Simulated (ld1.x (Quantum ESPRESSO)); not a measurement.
# Pseudopotential generation for hafnium: ultrasoft, PBE

Aim: build the potential from the settings below, then test how well it stands in for the atom: other configurations, scattering, ghost states and the plane-wave cutoff that it needs.

Program: ld1.x (Quantum ESPRESSO) 7.5. Reference atom: PBE, scalar-relativistic, spherical and spin-unpolarised. All values are calculated.

### 1 The design

Typed settings, in words:

| Item | Value |
| --- | --- |
| element | hafnium (Hf, Z = 72) |
| type | ultrasoft |
| frozen core | [Xe] 4f14 |
| valence charge | 4 |
| reference configuration | 5d2 6s2 6p0 |
| partial waves | 6s (bound): rcut 2.65, rcutus 2.80 bohr; 6s channel at 0.85 Ry: rcut 2.65, rcutus 2.80 bohr; 6p (bound, empty): rcut 2.40, rcutus 3.25 bohr; 6p channel at 0.85 Ry: rcut 2.40, rcutus 3.25 bohr; 5d (bound): rcut 1.60, rcutus 1.76 bohr; 5d channel at 0.75 Ry: rcut 1.60, rcutus 1.76 bohr |
| local potential | all-electron potential smoothed inside 2.25 bohr (lloc = -1) |
| core correction | not asked for |
| augmentation charge | PSQ, inside the norm-conserving radii |

### 2 Generating the potential

Input file Hf.in:

```
 &input
   title='Hf', zed=72., rel=1, dft='PBE', iswitch=3,
   config='[Xe] 4f14 5d2 6s2 6p0',
   nld=3, rlderiv=3.55, eminld=-2.0, emaxld=5.0, deld=0.02
 /
 &inputp
   pseudotype=3, tm=.true., lloc=-1, rcloc=2.25,
   nlcc=.false.,
   which_augfun='PSQ', rmatch_augfun_nc=.true.,
   file_pseudopw='Hf.UPF', file_wfcaegen='ae.wfc', file_wfcncgen='nc.wfc', file_beta='beta', file_chi='chi', file_wfcusgen='us.wfc'
 /
6
6S  1  0   2.00   0.00  2.65  2.80  0.0
6S  1  0   0.00   0.85  2.65  2.80  0.0
6P  2  1   0.00   0.00  2.40  3.25  0.0
6P  2  1   0.00   0.85  2.40  3.25  0.0
5D  3  2   2.00   0.00  1.60  1.76  0.0
5D  3  2   0.00   0.75  1.60  1.76  0.0
 &test
   configts(1)='5d2 6s2 6p0'
 /
```

Started as:

```
ld1.x < Hf.in > Hf.out
```

What the program wrote to Hf.out (without the banner and most projector matrices):

```text
     Program LD1 v.7.5
     --------------------------- All-electron run ----------------------------

     Hf
     scalar relativistic calculation

     atomic number is 72.00
     dft =PBE   lsd =0 sic =0 latt =0  beta=0.20 tr2=1.0E-14
     Exchange-correlation= PBE
                           (   1   4   3   4   0   0   0)
     mesh =1271 r(mesh) =  99.31870 a.u. xmin = -7.00 dx = 0.01250
     1 Ry =  13.60569312 eV, c = 137.03599908

     n l     nl                  e(Ry)          e(Ha)          e(eV)
     1 0     1S 1( 2.00)     -4798.6110     -2399.3055    -65288.4286
     2 0     2S 1( 2.00)      -820.6457      -410.3228    -11165.4529
     2 1     2P 1( 6.00)      -720.5158      -360.2579     -9803.1172
     3 0     3S 1( 2.00)      -186.9869       -93.4935     -2544.0869
     3 1     3P 1( 6.00)      -157.0786       -78.5393     -2137.1631
     4 0     4S 1( 2.00)       -37.6716       -18.8358      -512.5485
     4 1     4P 1( 6.00)       -27.8617       -13.9309      -379.0778
     3 2     3D 1(10.00)      -121.7032       -60.8516     -1655.8558
     5 0     5S 1( 2.00)        -4.9256        -2.4628       -67.0155
     5 1     5P 1( 6.00)        -2.6146        -1.3073       -35.5735
     4 2     4D 1(10.00)       -15.1900        -7.5950      -206.6705
     4 3     4F 1(14.00)        -1.2373        -0.6187       -16.8347
     5 2     5D 1( 2.00)        -0.1976        -0.0988        -2.6887
     6 0     6S 1( 2.00)        -0.3754        -0.1877        -5.1082
     6 1     6P 1( 0.00)        -0.1026        -0.0513        -1.3962

     final scf error:  9.5E-15 reached in  28 iterations

     Etot =  -30156.442974 Ry,  -15078.221487 Ha, -410299.308784 eV

     Ekin =   33046.727666 Ry,   16523.363833 Ha,  449623.635342 eV
     Encl =  -74400.522534 Ry,  -37200.261267 Ha,-1012270.677782 eV
     Eh   =   11812.508265 Ry,    5906.254132 Ha,  160717.362466 eV
     Exc  =    -615.156371 Ry,    -307.578186 Ha,   -8369.628810 eV

     normalization and overlap integrals

     s(1S/1S) =  1.000000  <r> =   0.0190  <r2> =    0.0005  r(max) =   0.0120
     s(2S/2S) =  1.000000  <r> =   0.0804  <r2> =    0.0076  r(max) =   0.0679
     s(2P/2P) =  1.000000  <r> =   0.0717  <r2> =    0.0063  r(max) =   0.0556
     s(3S/3S) =  1.000000  <r> =   0.2086  <r2> =    0.0498  r(max) =   0.1917
     s(3P/3P) =  1.000000  <r> =   0.2085  <r2> =    0.0504  r(max) =   0.1893
     s(4S/4S) =  1.000000  <r> =   0.4682  <r2> =    0.2475  r(max) =   0.4375
     s(4P/4P) =  1.000000  <r> =   0.4976  <r2> =    0.2818  r(max) =   0.4599
     s(3D/3D) =  1.000000  <r> =   0.1890  <r2> =    0.0419  r(max) =   0.1550
     s(5S/5S) =  1.000000  <r> =   1.1348  <r2> =    1.4495  r(max) =   1.0109
     s(5P/5P) =  1.000000  <r> =   1.3423  <r2> =    2.0507  r(max) =   1.1599
     s(4D/4D) =  1.000000  <r> =   0.5352  <r2> =    0.3323  r(max) =   0.4716
     s(4F/4F) =  1.000000  <r> =   0.6773  <r2> =    0.5953  r(max) =   0.4542
     s(5D/5D) =  1.000000  <r> =   2.5139  <r2> =    7.9530  r(max) =   1.6876
     s(6S/6S) =  1.000000  <r> =   3.4500  <r2> =   13.5887  r(max) =   2.8888
     s(6P/6P) =  1.000000  <r> =   5.1293  <r2> =   30.7367  r(max) =   4.0484

     ------------------------ End of All-electron run ------------------------

     --------------------- Generating US pseudopotential ---------------------

      Generating local potential from pseudized AE potential:
      Matching radius rcloc =   2.2500

      Local pseudo, rcloc= 2.278 Estimated cut-off energy=     4.80 Ry
      Wfc-us  6S rcutus= 2.782  Estimated cut-off energy=     5.64 Ry
      Wfc-us  6S rcutus= 2.782  Estimated cut-off energy=     7.69 Ry
      Wfc-us  6P rcutus= 3.233  Estimated cut-off energy=     6.82 Ry
      Wfc-us  6P rcutus= 3.233  Estimated cut-off energy=     8.28 Ry
      Wfc-us  5D rcutus= 1.774  Estimated cut-off energy=    35.36 Ry
      Wfc-us  5D rcutus= 1.774  Estimated cut-off energy=    37.49 Ry

     Q pseudized with Bessel functions
     Expected ecutrho=     164.1667 due to l1=  2   l2=  2

     ------------------- End of pseudopotential generation -------------------

     [... the all-electron block is printed once more ...]


     Computing logarithmic derivative in   3.55055
     Computing logarithmic derivative in   3.55055
     Computing the partial wave expansion
     R is outside the sphere for l=    0 j= 0.00
     R is outside the sphere for l=    0 j= 0.00
     R is outside the sphere for l=    1 j= 0.00
     R is outside the sphere for l=    1 j= 0.00
     R is outside the sphere for l=    2 j= 0.00
     R is outside the sphere for l=    2 j= 0.00

     ---------------------- Testing the pseudopotential ----------------------

     Hf
     scalar relativistic calculation

     atomic number is 72.00   valence charge is  4.00
     dft =PBE   lsd =0 sic =0 latt =0  beta=0.20 tr2=1.0E-14
     mesh =1271 r(mesh) =  99.31870 xmin = -7.00 dx = 0.01250

     n l     nl             e AE (Ry)        e PS (Ry)    De AE-PS (Ry)
     3 2     5D   1( 2.00)       -0.19761       -0.19761        0.00000
     1 0     6S   1( 2.00)       -0.37544       -0.37544        0.00000
     2 1     6P   1( 0.00)       -0.10262       -0.10262        0.00000

     eps = 1.8E-15  iter =  4

     Etot =  -30156.442974 Ry,  -15078.221487 Ha, -410299.308784 eV
     Etotps =    -5.540690 Ry,      -2.770345 Ha,     -75.384923 eV

     Ekin =       5.270249 Ry,       2.635125 Ha,      71.705395 eV
     Encl =     -14.180892 Ry,      -7.090446 Ha,    -192.940860 eV
     Ehrt =       4.874662 Ry,       2.437331 Ha,      66.323158 eV
     Ecxc =      -1.636366 Ry,      -0.818183 Ha,     -22.263897 eV
     Epseu=       0.131657 Ry,       0.065828 Ha,       1.791281 eV

     ---------------------- End of pseudopotential test ----------------------
```

Run time: 3.1 s. Hardware: 1 thread of Intel Xeon Platinum 8488C, shared host. This counts the later configuration tests of the new file too.

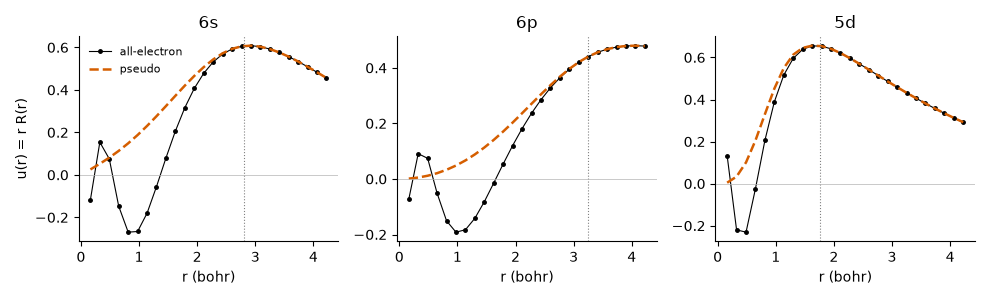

Bound waves of the atom and their pseudo partners (6s, 6p, 5d), with the matching radii dotted. The curves join 26 sampled radii, too few to resolve the innermost nodes.

(Part 1 of 2 ends here.)
